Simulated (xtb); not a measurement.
**Frequency calculation of C2H3Cl5CoN (charge −2)**

- system: C2H3Cl5CoN, charge −2
- method: GFN1-xTB (xtb 6.7.1)

The geometry was optimised with GFN1-xTB.

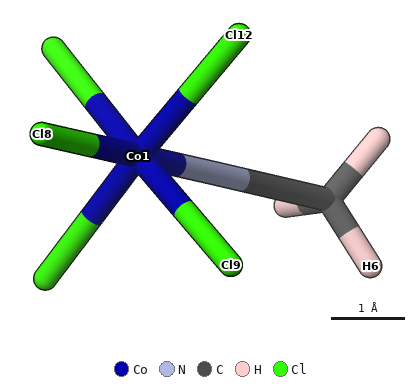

*The structure as given in the input (stick view, seen at a tilt; atoms are numbered from 1 in the order of the input). Sticks mark near contacts.*

**Input (struc.xyz)**
```
12

Co    -0.004032     0.004761    -1.795081
N     -0.002178    -0.002362    -0.016841
C      0.001184    -0.004227     1.131996
C      0.005660    -0.007068     2.586534
H     -0.739478     0.694895     2.966632
H      0.988557     0.287236     2.960375
H     -0.228498    -1.005481     2.961769
Cl    -0.005369     0.014528    -4.007241
Cl     2.268870     0.000468    -1.698204
Cl    -2.276691     0.008430    -1.695864
Cl     0.000033     2.277165    -1.687444
Cl    -0.008067    -2.268355    -1.706630
```

**File xtb.inp**
```
$symmetry
   desy=0.3
$end
```

Launch command:
```bash
xtb struc.xyz --input xtb.inp --gfn 1 -c -2 --hess > struc.out
```

**Output**
```
* xtb version 6.7.1
   ID    Z sym.   atoms
    1   27 Co     1
    2    7 N      2
    3    6 C      3, 4
    4    1 H      5-7
    5   17 Cl     8-12

           -------------------------------------------------
          |                Calculation Setup                |
           -------------------------------------------------

          program call               : xtb struc.xyz --input xtb.inp --gfn 1 -c -2 --hess
          coordinate file            : struc.xyz
          omp threads                :                     1

           -------------------------------------------------
          |                 G F N 1 - x T B                 |
           -------------------------------------------------

      * Hamiltonian:
        H0-scaling (s, p, d)           1.850000    2.250000    2.000000
        zeta-weighting                 0.000000
      * Dispersion:
        s8                             2.400000
        a1                             0.630000
        a2                             5.000000
        s9                             0.000000
      * Repulsion:
        kExp                           1.500000
        rExp                           1.000000
      * Coulomb:
        alpha                          2.000000
        third order                    atomic
        anisotropic                    false
      * Halogen bond correction:
        rad-scale                      1.300000
        damping                        0.440000

          ...................................................
          :                      SETUP                      :
          :.................................................:
          :  # basis functions                  78          :
          :  # atomic orbitals                  72          :
          :  # shells                           30          :
          :  # electrons                        62          :
          :  # halogen bonds                     5          :
          :  max. iterations                   250          :
          :  Hamiltonian                  GFN1-xTB          :
          :  restarted?                      false          :
          :  GBSA solvation                  false          :
          :  PC potential                    false          :
          :  electronic temp.          300.0000000     K    :
          :  accuracy                    1.0000000          :
          :  -> integral cutoff          0.2500000E+02      :
          :  -> integral neglect         0.1000000E-07      :
          :  -> SCF convergence          0.1000000E-05 Eh   :
          :  -> wf. convergence          0.2000000E-04 e    :
          :  Broyden damping             0.4000000          :
          :  net charge                         -2          :
          :  unpaired electrons                  0          :
          ...................................................

 iter      E             dE          RMSdq      gap      omega  full diag
   1    -34.3849618 -0.343850E+02  0.903E+00    0.92       0.0  T
   2    -34.5238859 -0.138924E+00  0.539E+00    1.41       1.0  T
   3    -34.5273902 -0.350428E-02  0.128E+00    1.47       1.0  T
   4    -34.5300768 -0.268655E-02  0.349E-01    1.46       1.0  T
   5    -34.5303606 -0.283776E-03  0.260E-01    1.48       1.0  T
   6    -34.5311798 -0.819259E-03  0.413E-02    1.46       1.0  T
   7    -34.5311910 -0.112155E-04  0.286E-02    1.47       1.0  T
   8    -34.5311957 -0.470767E-05  0.507E-03    1.46       5.7  T
   9    -34.5311960 -0.247726E-06  0.151E-03    1.46      19.1  T
  10    -34.5311960 -0.100285E-07  0.262E-04    1.46     110.3  T
  11    -34.5311960 -0.322707E-09  0.911E-05    1.46     317.0  T
  12    -34.5311960 -0.435918E-10  0.139E-06    1.46   20833.9  T

   *** convergence criteria satisfied after 12 iterations ***

         #    Occupation            Energy/Eh            Energy/eV
      -------------------------------------------------------------
         1        2.0000           -0.5984849             -16.2856
       ...           ...                  ...                  ...
        25        2.0000           -0.1772052              -4.8220
        26        2.0000           -0.1743956              -4.7455
        27        2.0000           -0.1687751              -4.5926
        28        2.0000           -0.1687748              -4.5926
        29        2.0000           -0.1384364              -3.7670
        30        2.0000           -0.1383638              -3.7651
        31        2.0000           -0.1383636              -3.7651 (HOMO)
        32                         -0.0845624              -2.3011 (LUMO)
        33                         -0.0581161              -1.5814
        34                         -0.0149113              -0.4058
        35                         -0.0149066              -0.4056
        36                          0.0194313               0.5288
       ...                                ...                  ...
        72                          1.6048852              43.6711
      -------------------------------------------------------------
                  HL-Gap            0.0538012 Eh            1.4640 eV
             Fermi-level           -0.1109961 Eh           -3.0204 eV

 SCC (total)                   0 d,  0 h,  0 min,  0.061 sec
 SCC setup                      ...        0 min,  0.000 sec (  0.664%)
 Dispersion                     ...        0 min,  0.000 sec (  0.174%)
 classical contributions        ...        0 min,  0.000 sec (  0.080%)
 integral evaluation            ...        0 min,  0.014 sec ( 23.627%)
 iterations                     ...        0 min,  0.020 sec ( 31.943%)
 molecular gradient             ...        0 min,  0.026 sec ( 42.697%)
 printout                       ...        0 min,  0.000 sec (  0.781%)

         :::::::::::::::::::::::::::::::::::::::::::::::::::::
         ::                     SUMMARY                     ::
         :::::::::::::::::::::::::::::::::::::::::::::::::::::
         :: total energy             -34.361638245607 Eh    ::
         :: gradient norm              0.000057066293 Eh/a0 ::
         :: HOMO-LUMO gap              1.464004205039 eV    ::
         ::.................................................::
         :: SCC energy               -34.531195994175 Eh    ::
         :: -> electrostatic           0.317416229986 Eh    ::
         :: repulsion energy           0.178272102572 Eh    ::
         :: dispersion energy         -0.008714354004 Eh    ::
         :: halogen bond corr.         0.000000000000 Eh    ::
         :: add. restraining           0.000000000000 Eh    ::
         :: total charge              -1.999999999998 e     ::
         :::::::::::::::::::::::::::::::::::::::::::::::::::::

           -------------------------------------------------
          |                Numerical Hessian                |
           -------------------------------------------------
step length          :   0.00500
SCC accuracy         :   0.30000
Hessian scale factor :   1.00000
frozen atoms in %    :   0.00000    0
RMS gradient         :   0.00006
estimated CPU  time      0.06 min

writing file <hessian>.

 projected vibrational frequencies (cm⁻¹)
eigval :       -0.00    -0.00     0.00     0.00     0.00     0.00
eigval :       -5.20    38.84    38.85   104.90   128.85   128.86
eigval :      153.47   153.48   153.50   165.53   222.01   222.02
eigval :      223.51   246.18   279.46   320.10   320.11   383.49
eigval :      385.45   385.46   979.58  1005.29  1005.31  1365.98
eigval :     1449.16  1449.20  2375.73  3009.56  3047.90  3047.91
           -------------------------------------------------
          |                Property Printout                |
           -------------------------------------------------

    * Orbital Energies and Occupations

         #    Occupation            Energy/Eh            Energy/eV
      -------------------------------------------------------------
         1        2.0000           -0.5984849             -16.2856
       ...           ...                  ...                  ...
        19        2.0000           -0.2053085              -5.5867
        20        2.0000           -0.1979670              -5.3870
        21        2.0000           -0.1979660              -5.3869
        22        2.0000           -0.1864878              -5.0746
        23        2.0000           -0.1798860              -4.8949
        24        2.0000           -0.1798826              -4.8949
        25        2.0000           -0.1772052              -4.8220
        26        2.0000           -0.1743956              -4.7455
        27        2.0000           -0.1687751              -4.5926
        28        2.0000           -0.1687748              -4.5926
        29        2.0000           -0.1384364              -3.7670
        30        2.0000           -0.1383638              -3.7651
        31        2.0000           -0.1383636              -3.7651 (HOMO)
        32                         -0.0845624              -2.3011 (LUMO)
        33                         -0.0581161              -1.5814
        34                         -0.0149113              -0.4058
        35                         -0.0149066              -0.4056
        36                          0.0194313               0.5288
        37                          0.0914054               2.4873
        38                          0.0914418               2.4883
        39                          0.2599639               7.0740
        40                          0.2782959               7.5728
        41                          0.2782963               7.5728
        42                          0.2803509               7.6287
       ...                                ...                  ...
        72                          1.6048852              43.6711
      -------------------------------------------------------------
                  HL-Gap            0.0538012 Eh            1.4640 eV
             Fermi-level           -0.1109961 Eh           -3.0204 eV

  Mulliken/CM5 charges         n(s)   n(p)   n(d)
     1Co    0.44918  0.77584   0.198  1.101  7.252
     2N    -0.09137 -0.37490   1.585  3.506  0.000
     3C     0.17192  0.27636   1.030  2.798  0.000
     4C    -0.07060 -0.21004   0.997  3.073  0.000
     5H     0.03772  0.09013   0.962  0.000  0.000
     6H     0.03781  0.09023   0.962  0.000  0.000
     7H     0.03767  0.09009   0.962  0.000  0.000
     8Cl   -0.47125 -0.51203   1.908  5.575 -0.012
     9Cl   -0.52536 -0.55650   1.921  5.615 -0.010
    10Cl   -0.52518 -0.55634   1.921  5.615 -0.010
    11Cl   -0.52531 -0.55645   1.921  5.615 -0.010
    12Cl   -0.52523 -0.55639   1.921  5.615 -0.010

Wiberg/Mayer (AO) data.
largest (>0.10) Wiberg bond orders for each atom

 ---------------------------------------------------------------------------
     #   Z sym  total        # sym  WBO       # sym  WBO       # sym  WBO
 ---------------------------------------------------------------------------
     1  27 Co   4.203 --     8 Cl   0.746    10 Cl   0.664    12 Cl   0.664
                            11 Cl   0.664     9 Cl   0.664     2 N    0.597
                             3 C    0.179
     2   7 N    3.400 --     3 C    2.673     1 Co   0.597
     3   6 C    3.968 --     2 N    2.673     4 C    1.051     1 Co   0.179
     4   6 C    3.997 --     3 C    1.051     7 H    0.969     5 H    0.969
                             6 H    0.969
     5   1 H    1.007 --     4 C    0.969
     6   1 H    1.007 --     4 C    0.969
     7   1 H    1.007 --     4 C    0.969
     8  17 Cl   0.835 --     1 Co   0.746
     9  17 Cl   0.762 --     1 Co   0.664
    10  17 Cl   0.762 --     1 Co   0.664
    11  17 Cl   0.762 --     1 Co   0.664
    12  17 Cl   0.762 --     1 Co   0.664
 ---------------------------------------------------------------------------

Topologies differ in total number of bonds
Writing topology from bond orders to xtbtopo.mol

 dipole moment from electron density (au)
     X       Y       Z
   0.0196  -0.0307  10.2161  total (Debye):   25.967

           -------------------------------------------------
Molecule has the following symmetry elements: (sigma)
It seems to be the Cs point group
          |               Frequency Printout                |
           -------------------------------------------------
 projected vibrational frequencies (cm⁻¹)
eigval :       -0.00    -0.00     0.00     0.00     0.00     0.00
eigval :       -5.20    38.84    38.85   104.90   128.85   128.86
eigval :      153.47   153.48   153.50   165.53   222.01   222.02
eigval :      223.51   246.18   279.46   320.10   320.11   383.49
eigval :      385.45   385.46   979.58  1005.29  1005.31  1365.98
eigval :     1449.16  1449.20  2375.73  3009.56  3047.90  3047.91
 reduced masses (amu)
   1: 38.24   2: 35.51   3: 35.67   4: 29.29   5: 30.43   6: 27.90   7:  1.16   8: 21.24
   9: 21.24  10: 35.45  11: 35.07  12: 35.07  13: 35.08  14: 34.99  15: 35.36  16: 33.53
  17: 14.54  18: 14.54  19: 35.44  20: 31.65  21: 28.54  22: 41.23  23: 41.23  24: 46.09
  25: 24.79  26: 24.87  27: 10.80  28:  4.07  29:  4.07  30:  3.63  31:  1.52  32:  1.52
  33: 12.77  34:  1.26  35:  1.99  36:  1.99
 IR intensities (km·mol⁻¹)
   1: 15.69   2: 11.51   3:  9.00   4:  6.12   5:  6.17   6:  4.10   7:  0.00   8:  2.05
   9:  2.05  10:  0.00  11:  0.07  12:  0.07  13:  8.10  14: 10.12  15:  2.08  16:  1.09
  17: 15.26  18: 15.24  19:  0.01  20: 19.38  21: 14.06  22:142.37  23:142.35  24: 12.01
  25:  7.59  26:  7.59  27: 79.26  28: 15.32  29: 15.30  30:  2.68  31:  7.24  32:  7.23
  33:136.03  34: 35.14  35:  9.70  36:  9.66
 Raman intensities (Ä⁴*amu⁻¹)
   1:  0.00   2:  0.00   3:  0.00   4:  0.00   5:  0.00   6:  0.00   7:  0.00   8:  0.00
   9:  0.00  10:  0.00  11:  0.00  12:  0.00  13:  0.00  14:  0.00  15:  0.00  16:  0.00
  17:  0.00  18:  0.00  19:  0.00  20:  0.00  21:  0.00  22:  0.00  23:  0.00  24:  0.00
  25:  0.00  26:  0.00  27:  0.00  28:  0.00  29:  0.00  30:  0.00  31:  0.00  32:  0.00
  33:  0.00  34:  0.00  35:  0.00  36:  0.00
 output can be read by thermo (or use thermo option).
 writing <g98.out> molden fake output.
 recommended (thermochemical) frequency scaling factor: 1.0
           -------------------------------------------------
          |             Thermodynamic Functions             |
           -------------------------------------------------

cs  symmetry found (for desy threshold:  0.30E+00) used in thermo
 inverting freq            1   5.2006504675263239

          ...................................................
          :                      SETUP                      :
          :.................................................:
          :  # frequencies                          30      :
          :  # imaginary freq.                       0      :
          :  linear?                             false      :
          :  only rotor calc.                    false      :
          :  symmetry                               cs      :
          :  rotational number                       1      :
          :  scaling factor                  1.0000000      :
          :  rotor cutoff                   50.0000000 cm⁻¹ :
          :  imag. cutoff                  -20.0000000 cm⁻¹ :
          :.................................................:

    mode    ω/cm⁻¹     T·S(HO)/kcal·mol⁻¹    T·S(FR)/kcal·mol⁻¹   T·S(vib)
   ------------------------------------------------------------------------
       1      5.20    -2.77582 (  0.01%)    -1.72595 ( 99.99%)    -1.72607
       2     38.84    -1.58544 ( 26.68%)    -1.13126 ( 73.32%)    -1.25245
       3     38.85    -1.58523 ( 26.71%)    -1.13115 ( 73.29%)    -1.25245
       4    104.90    -1.00215 ( 95.09%)    -0.83700 (  4.91%)    -0.99405
       5    128.85    -0.88345 ( 97.78%)    -0.77607 (  2.22%)    -0.88107
       6    128.86    -0.88341 ( 97.78%)    -0.77605 (  2.22%)    -0.88103
       7    153.47    -0.78376 ( 98.89%)    -0.72428 (  1.11%)    -0.78310
       8    153.48    -0.78371 ( 98.89%)    -0.72426 (  1.11%)    -0.78305
       9    153.50    -0.78366 ( 98.89%)    -0.72423 (  1.11%)    -0.78300
      10    165.53    -0.74108 ( 99.17%)    -0.70187 (  0.83%)    -0.74075
      11    222.01    -0.57919 ( 99.74%)    -0.61491 (  0.26%)    -0.57928
      12    222.02    -0.57918 ( 99.74%)    -0.61491 (  0.26%)    -0.57927
      13    223.51    -0.57557 ( 99.75%)    -0.61292 (  0.25%)    -0.57566
      14    246.18    -0.52408 ( 99.83%)    -0.58431 (  0.17%)    -0.52419
      15    279.46    -0.45826 ( 99.90%)    -0.54675 (  0.10%)    -0.45835
   ------------------------------------------------------------------------

   temp. (K)  partition function   enthalpy   heat capacity  entropy
                                   cal/mol     cal/K/mol   cal/K/mol   J/K/mol
 298.15  VIB  0.388E+07             7329.248     34.873     48.928
         ROT  0.202E+07              888.752      2.981     31.833
         INT  0.783E+13             8218.000     37.853     80.761
         TR   0.447E+28             1481.254      4.968     42.738
         TOT                        9699.2542    42.8216   123.4989   516.7196

       T/K    H(0)-H(T)+PV         H(T)/Eh          T*S/Eh         G(T)/Eh
   ------------------------------------------------------------------------
    298.15    0.154567E-01    0.673873E-01    0.586783E-01    0.870898E-02
   ------------------------------------------------------------------------

         :::::::::::::::::::::::::::::::::::::::::::::::::::::
         ::                  THERMODYNAMIC                  ::
         :::::::::::::::::::::::::::::::::::::::::::::::::::::
         :: total free energy         -34.352929266282 Eh   ::
         ::.................................................::
         :: total energy              -34.361638245607 Eh   ::
         :: zero point energy           0.051930569114 Eh   ::
         :: G(RRHO) w/o ZPVE           -0.043221589789 Eh   ::
         :: G(RRHO) contrib.            0.008708979325 Eh   ::
         :::::::::::::::::::::::::::::::::::::::::::::::::::::
imag cut-off (cm-1) :    5.00
 found            1  significant imaginary frequency
 writing imag mode distorted coords to xtbhess.xyz
 for further optimization.

           -------------------------------------------------
          | TOTAL ENERGY              -34.361638245607 Eh   |
          | TOTAL ENTHALPY            -34.294250931130 Eh   |
          | TOTAL FREE ENERGY         -34.352929266282 Eh   |
          | GRADIENT NORM               0.000057066273 Eh/α |
          | HOMO-LUMO GAP               1.464004217058 eV   |
           -------------------------------------------------

------------------------------------------------------------------------
------------------------------------------------------------------------
 total:
 *  cpu-time:     0 d,  0 h,  0 min,  3.612 sec
 * ratio c/w:     0.963 speedup
 SCF:
 *  cpu-time:     0 d,  0 h,  0 min,  0.061 sec
 * ratio c/w:     0.990 speedup
 analytical hessian:
 *  cpu-time:     0 d,  0 h,  0 min,  3.528 sec
 * ratio c/w:     0.962 speedup
```

**Standard error**
```
normal termination of xtb
```

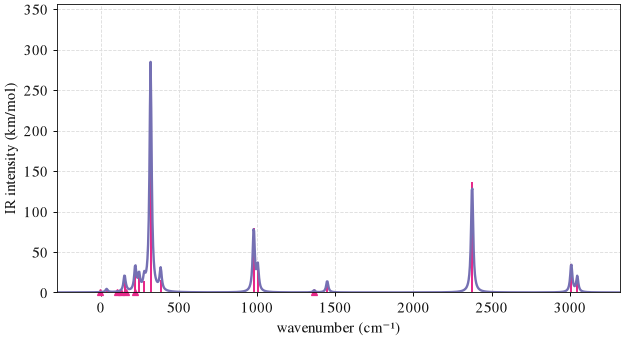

*Harmonic infrared spectrum, unscaled: sticks (degenerate modes added up, dark ones marked on the axis) with a Lorentzian envelope of 16 cm⁻¹ full width, scaled to the tallest stick.*

30 modes from 5i to 3048 cm⁻¹, none imaginary beyond the noise of the force constants (under 8i cm⁻¹). The strongest line is at 320 cm⁻¹ (285 km/mol).

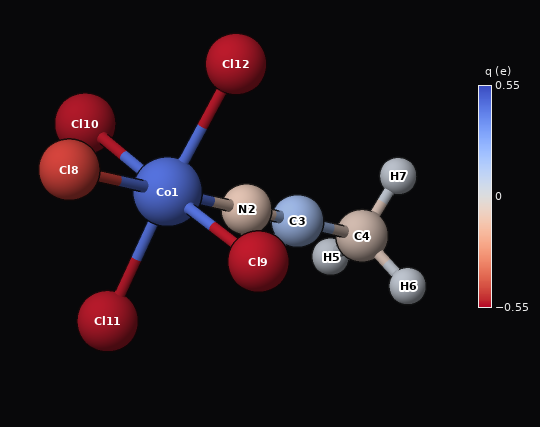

*Mulliken charges, as the colour of each atom (ball-and-stick view, seen at a tilt; atoms are numbered from 1 in the order of the input).*

By element: Co +0.45, N −0.09, C −0.07 to +0.17, H +0.04 and Cl −0.53 to −0.47 e.

**Summary**

```csv
quantity,value
outcome,converged
electrons treated,62
total energy,−34.361638 hartree
dispersion energy,−0.008714 hartree
basis functions,78
HOMO,−3.77 eV
LUMO,−2.30 eV
zero-point energy,0.051931 hartree
"wavenumbers, lowest and highest",5i and 3048 cm⁻¹
hardware,"1 thread of Intel Xeon @ 2.70GHz, 189 GiB of memory available, shared host"
wall time,3.8 s
peak memory,0.072 GiB
```
